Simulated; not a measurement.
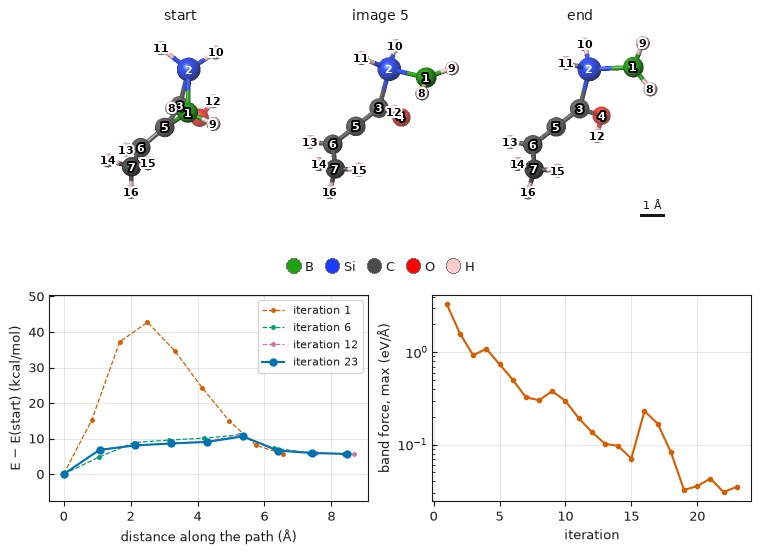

A nudged-elastic-band calculation for C4H9BOSi. Images are numbered from 0 (start) to 8 (end). The plot follows the band through its iterations. A ball-and-stick model, seen from a free direction.

All numbers below come from an electronic-structure code, RKS PBE0-D4/6-31G. Set-up: 7 movable images; climbing image; force threshold 0.03 eV/Å; iteration limit 23; starting path by image-dependent pair potential.

Did the band converge, and can the barrier be trusted?

Answer. The result isn't final. The band hadn't converged when the run stopped after 23 iterations. The largest component of the band force went from 3.3 to 0.035 eV/Å. The barrier read from it is provisional, though the highest image hardly moved in the last two iterations. The largest force component is 0.70 eV/Å at the start and 0.01 eV/Å at the end; unless such forces sit on atoms held in place, that end is no minimum, and the barrier measured from it can be far off. The first iteration put the highest image at 42.8 kcal/mol. The energy climbs by 10.6 kcal/mol to image 5 and then falls by 4.9 kcal/mol, so the end point sits at +5.7 kcal/mol.

The PBE0-D4/6-31G path search behind this (16 atoms in its input) lasted 15 min of wall time on one thread of Arm Neoverse V2. Launch command: `dft run input.yaml --threads 1 --pin off --max-ram 2048MiB --backend cpu --events-out ev --progress --plain --runs-dir out`. The host was shared, so the time is rough. The program was a development build.
